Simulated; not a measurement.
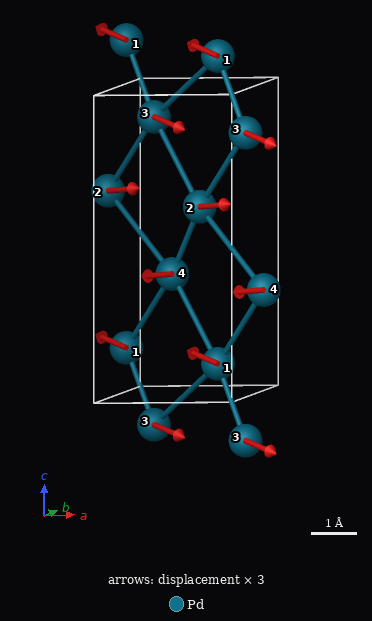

This is a relaxation of crystalline Pd (built on the iodine_64 type) (coarse preliminary run). The starting structure is drawn; red arrows show the displacements (the part carried along by the change of the cell is left out), magnified 3 times.

A ball-and-stick model of the cell of the calculation, seen slightly off an axis.

Case: iodine type (Cmce, No. 64).

Method: DFT r2SCAN, scalar-relativistic, plane waves, PAW.

Input
```yaml
crystal:
  lattice:
    - [2.605901816, -1.7223017516, 0.0]
    - [2.605901816, 1.7223017516, 0.0]
    - [0.0, 0.0, 7.0256980731]
  atoms:
    - { symbol: Pd, position: [0.85, 0.15, 0.117] }
    - { symbol: Pd, position: [0.65, 0.35, 0.617] }
    - { symbol: Pd, position: [0.15, 0.85, 0.883] }
    - { symbol: Pd, position: [0.35, 0.65, 0.383] }
basis:
  ecutwfc: 500
kpoints:
  mp_grid: { grid: [6, 6, 4] }
hamiltonian:
  xc: r2scan
scf:
  occupations: { method: gaussian, width: 0.1 }
  lower_state_search: "off"
output:
  forces: true
  stress: true
  eigenvalues: true
relax:
  adjacent_minimum: "off"
  f_tol: 0.04
  max_steps: 70
  cell: { stress_tol: 0.4 }
```

Question: What happened in the run?

Answer: The largest moves relative to the cell, 0.40 Å, are those of Pd1, Pd2, Pd3 and Pd4. Pd3 goes roughly along [1 −1 0]. The volume changes by −5.6 %, with a = b 3.124 → 2.779 Å (−11.0 %), c 7.026 → 7.705 Å (+9.7 %), γ 66.9° → 90.1°. Among the contacts that change: Pd1–Pd3 1.942 → 2.752 Å, Pd1–Pd4 3.207 → 2.751 Å, Pd1–Pd3 (another image) 3.157 → 2.751 Å, Pd1–Pd1 3.124 → 2.779 Å. Bond angles that change, for instance: Pd3–Pd1–Pd4 105.2° → 88.8°, Pd3–Pd1–Pd4 167.0° → 180.0°, Pd3–Pd1–Pd4 169.5° → 180.0°. The space group (tolerance 0.01 Å) goes from Cmce (No. 64) to I4/mmm (No. 139). The energy falls by 8.173 eV per cell of the calculation in 9 accepted moves (12 points after the start). The largest force component goes from 13 to 0.0011 eV/Å. The pressure goes from 51.54 to 0.20 GPa. The line search rejected the trial step at point 8 of the run. At 2 points the geometry stayed and the basis and grid were re-selected for the new cell (energy shift of 9.6 meV per cell of the calculation at most each time).

Run time: the r2SCAN cell relaxation behind this (4 atoms in its input) took 2.3 min (wall time) on one thread (processor not recorded). The program was a development build.
